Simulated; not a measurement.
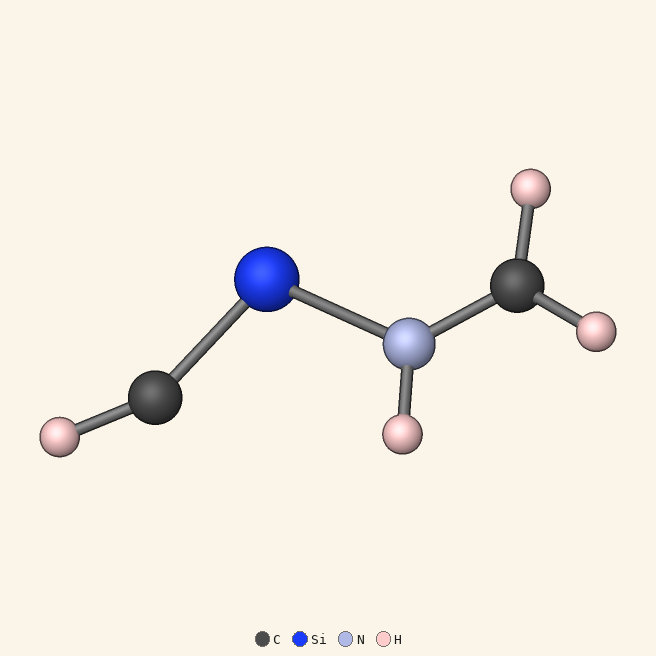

The picture shows a molecular structure as a ball-and-stick model. Every bond is drawn as one stick, whatever its order.

The species has charge +1 and is a spin singlet. The computed structure is the end point of a PBE0-D4/def2-TZVP optimisation. No frequency run is at hand to confirm it as a minimum.

### Give the formula.

C2H4NSi(+), 8 atoms: 2 carbon, 4 hydrogen, 1 nitrogen and 1 silicon.

### How many atoms are distinct by symmetry?

8: 1 C, 1 Si, 1 N, 1 C, 1 H, 1 H, 1 H, 1 H.

The PBE0-D4/def2-TZVP run behind this (8 atoms in its input) took 24 s on 2 threads of Arm Neoverse V1. The host was shared with other jobs. The program was a development build.
